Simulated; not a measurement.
**NH+ (SMILES [NH+]) at 6 levels**

We compute a comparison of 6 runs (U-r2SCAN0/3-21G, U-wB97M-V/3-21G, UB3LYP/3-21G, UCAM-B3LYP/3-21G, UPBE/3-21G, UCAM-B3LYP/6-311G**) of NH+. 

Program for the calculation: unnamed code.

8 further runs of the same task are left out: 2 that didn't finish, 6 set aside as unsound or not needed.

### 1 The molecule

NH+ has 2 atoms, charge +1, and is taken as a doublet. As SMILES, `[NH+]`. The H2–N1 distance was set to 1.639 Å, away from the relaxed value.

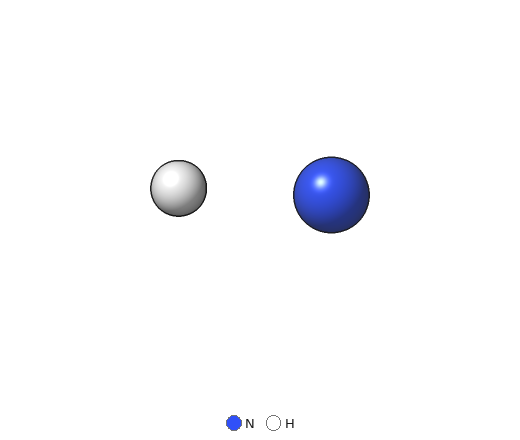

Viewed from a chosen angle; nitrogen blue, hydrogen white.

### 2 A single-point energy at U-r2SCAN0/3-21G (run 1)

in.yaml

```yaml
crystal:
  periodic: [false, false, false]
  atoms:
    - {symbol: "N", position_ang: [0.000000, 0.000000, -0.546350]}
    - {symbol: H, position_ang: [0.000000, 0.000000, 1.092650]}
basis:
  gaussian: {orbitals: 3-21G.json}
total_charge: 1
magnetization: {spin_polarized: true, initial_magnetization: 1}
hamiltonian: {xc: {name: r2SCAN0}}
accuracy: high
```

The basis set 3-21G is read from a file made from the Basis Set Exchange's data (not shown).

Launch:

```
dft run in.yaml --threads 1 --pin off --max-ram 2610MiB --events-out events.jsonl --progress --plain --runs-dir runs
```

Log:

```text
Warning: RAYON_NUM_THREADS=1 ignored (pool sized by the plan → 1); use --threads N
Functional definition: r2SCAN0
  name "r2SCAN0"
  parameter a = 0.25
  parameter k0 = 0.174
  parameter k1 = 0.065
  parameter a1 = 4.9479
  exchange = (1 - a)*r2scan_x(k0 = k0, k1 = k1, a1 = a1) + a*exact_x
  correlation = r2scan_c
208 factors; integrals over basis functions are off by at most 1.2e-8 eV
mean field evaluation 1: about -1476.3825 eV, gradient 1.6e1 eV
mean field evaluation 2: about -1475.5267 eV, gradient 2.0e1 eV
mean field evaluation 4: about -1478.2167 eV, gradient 6.5e-1 eV
mean field evaluation 8: about -1478.2463 eV, gradient 2.2e-1 eV
mean field evaluation 16: about -1478.2505 eV, gradient 6.1e-4 eV
mean field evaluation 32: about -1478.5924 eV, gradient 1.7e-2 eV
mean field evaluation 64: about -1478.5609 eV, gradient 1.2e0 eV
mean field -1478.59249149 eV, -54.3372718362 hartree, gradient 2.2e-8 eV, S^2 1.435995; 6 other end points of the search recorded, 0 dependent functions left out
reference -1478.59249180 eV, -54.3372718475 hartree; 4, 3 occupied and 7, 8 virtual orbitals, 208 factors
Total energy: -1478.59249180 eV, -54.3372718475 hartree
```

It took 2.9 s on 1 thread of Arm Neoverse V1, shared host; peak memory 0.11 GiB.

### 3 The energy at U-wB97M-V/3-21G (run 2)

input.yaml

```yaml
basis:
  gaussian:
    orbitals: 3-21G.json
crystal:
  periodic: [false, false, false]
  atoms:
    - {symbol: N, position_ang: [0.000000, 0.000000, -0.546350]}
    - {symbol: H, position_ang: [0.000000, 0.000000, 1.092650]}
total_charge: 1
magnetization:
  spin_polarized: true
  initial_magnetization: 1
hamiltonian:
  xc: {name: wB97M-V}
accuracy: high
```

The basis set 3-21G is read from a file made from the Basis Set Exchange's data (not shown).

Launch:

```
dft run input.yaml --threads 1 --pin off --max-ram 2610MiB --events-out events.jsonl --progress --plain --runs-dir runs
```

Log:

```text
Warning: RAYON_NUM_THREADS=1 ignored (pool sized by the plan → 1); use --threads N
Functional definition: wB97M-V
  name "wB97M-V"
  parameter omega = 0.3/bohr
  parameter cx = 0.15
  parameter cx01 = 1.007
  parameter cx10 = 0.259
  parameter css00 = 0.443
  parameter css04 = -1.437
  parameter css10 = -4.535
  parameter css20 = -3.390
  parameter css43 = 4.278
  parameter cos00 = 1.000
  parameter cos10 = 1.358
  parameter cos20 = 2.924
  parameter cos21 = -8.812
  parameter cos60 = -1.390
  parameter cos61 = 9.142
  parameter b = 6.0
  parameter c = 0.01
  gx(w, u) = 1 - cx + cx01*u + cx10*w
  gss(w, u) = css00 + css04*u^4 + css10*w + css20*w^2 + css43*w^4*u^3
  gos(w, u) = cos00 + cos10*w + (cos20 + cos21*u)*w^2 + (cos60 + cos61*u)*w^6
  exchange = spin_sum(e_x_unif_sr(omega)*gx(b97_w, b97_u_x)) + cx*exact_x_sr(omega) + exact_x_lr(omega)
  correlation = spin_sum(e_c_pw_mod_same_spin*gss(b97_w, b97_u_same))
      + integral(e_c_pw_mod_opposite_spin*gos(b97_w_opposite, b97_u_opposite)) + vv10(b, c)
208 factors; integrals over basis functions are off by at most 1.2e-8 eV
79 factors; integrals over basis functions are off by at most 2.3e-9 eV
mean field evaluation 1: about -1477.6320 eV, gradient 1.5e1 eV
mean field evaluation 2: about -1478.4879 eV, gradient 1.1e1 eV
mean field evaluation 4: about -1479.0667 eV, gradient 3.8e-1 eV
mean field evaluation 8: about -1479.0721 eV, gradient 1.2e-1 eV
mean field evaluation 16: about -1479.0733 eV, gradient 8.1e-6 eV
mean field evaluation 32: about -1479.1147 eV, gradient 3.1e-2 eV
mean field evaluation 64: about -1478.3102 eV, gradient 6.6e-1 eV
mean field -1479.11480812 eV, -54.3564666184 hartree, gradient 3.8e-8 eV, S^2 1.075594; 8 other end points of the search recorded, 0 dependent functions left out
reference -1479.11480937 eV, -54.3564666644 hartree; 4, 3 occupied and 7, 8 virtual orbitals, 208 factors
Total energy: -1479.11480937 eV, -54.3564666644 hartree
```

Run time: 12 s. Hardware: 1 thread of Arm Neoverse V1, shared host; peak memory 0.2 GiB.

Runs 3 to 5 aren't shown in full; the table further down has their settings and results.

### 4 The energy at UCAM-B3LYP/6-311G(d,p) (run 6)

in.yaml

```yaml
basis:
  gaussian:
    orbitals: 6-311G_st__st_.json
crystal:
  periodic: [false, false, false]
  atoms:
    - {symbol: N, position_ang: [0.000000, 0.000000, -0.546350]}
    - {symbol: H, position_ang: [0.000000, 0.000000, 1.092650]}
hamiltonian:
  xc: {name: CAM-B3LYP}
total_charge: 1
accuracy: high
magnetization:
  spin_polarized: true
  initial_magnetization: 1
```

The basis set 6-311G** is read from a file made from the Basis Set Exchange's data (not shown).

Launch:

```
dft run in.yaml --threads 1 --pin off --max-ram 2610MiB --events-out events.jsonl --progress --plain --runs-dir runs
```

Log:

```text
Warning: RAYON_NUM_THREADS=1 ignored (pool sized by the plan → 1); use --threads N
Functional definition: CAM-B3LYP
  name "CAM-B3LYP"
  parameter alpha = 0.19
  parameter beta = 0.46
  parameter omega = 0.33/bohr
  parameter ac = 0.81
  exchange = (1 - alpha - beta)*b88_x + beta*b88_x_sr(omega) + alpha*exact_x + beta*exact_x_lr(omega)
  correlation = (1 - ac)*vwn5_c + ac*lyp_c
361 factors; integrals over basis functions are off by at most 1.2e-8 eV
123 factors; integrals over basis functions are off by at most 2.7e-9 eV
mean field evaluation 1: about -1484.3522 eV, gradient 2.1e1 eV
mean field evaluation 2: about -1484.5621 eV, gradient 2.0e1 eV
mean field evaluation 4: about -1486.8829 eV, gradient 4.1e-1 eV
mean field evaluation 8: about -1486.8958 eV, gradient 8.1e-2 eV
mean field evaluation 16: about -1486.8959 eV, gradient 2.8e-5 eV
mean field evaluation 32: about -1487.1088 eV, gradient 1.0e-2 eV
mean field evaluation 64: about -1487.0241 eV, gradient 2.3e0 eV
mean field -1487.10882854 eV, -54.6502414502 hartree, gradient 5.5e-8 eV, S^2 1.324725; 7 other end points of the search recorded, 0 dependent functions left out
reference -1487.10883879 eV, -54.6502418268 hartree; 4, 3 occupied and 20, 21 virtual orbitals, 361 factors
Total energy: -1487.10883879 eV, -54.6502418268 hartree
```

Run time: 2.3 s. Hardware: 1 thread of Arm Neoverse V1, shared host.

### 5 All runs side by side

| run | level | energy (Eh) | ⟨S²⟩ | wall time |
| --- | --- | --- | --- | --- |
| 1 | U-r2SCAN0/3-21G | -54.337272 | 1.436 | 2.9 s |
| 2 | U-wB97M-V/3-21G | -54.356467 | 1.076 | 12 s |
| 3 | UB3LYP/3-21G | -54.377038 | 1.279 | 1.1 s |
| 4 | UCAM-B3LYP/3-21G | -54.347784 | 1.304 | 1.4 s |
| 5 | UPBE/3-21G | -54.308538 | 1.307 | 1.6 s |
| 6 | UCAM-B3LYP/6-311G** | -54.650242 | 1.325 | 2.3 s |

### 6 Outcome

| quantity | value |
| --- | --- |
| run 6: total energy | -54.65024 Eh |
| run 6: ⟨S²⟩ | 1.325 |

Totals of different functionals can't be ranked against each other. Spin contamination of the reference: run 1 ⟨S²⟩ = 1.44, run 6 ⟨S²⟩ = 1.32, run 5 ⟨S²⟩ = 1.31, run 4 ⟨S²⟩ = 1.30, run 3 ⟨S²⟩ = 1.28, run 2 ⟨S²⟩ = 1.08. Where it is this large, the reference is a mixture of spin states, and values that rest on it are in doubt. All runs together took 22 s, the longest 12 s.
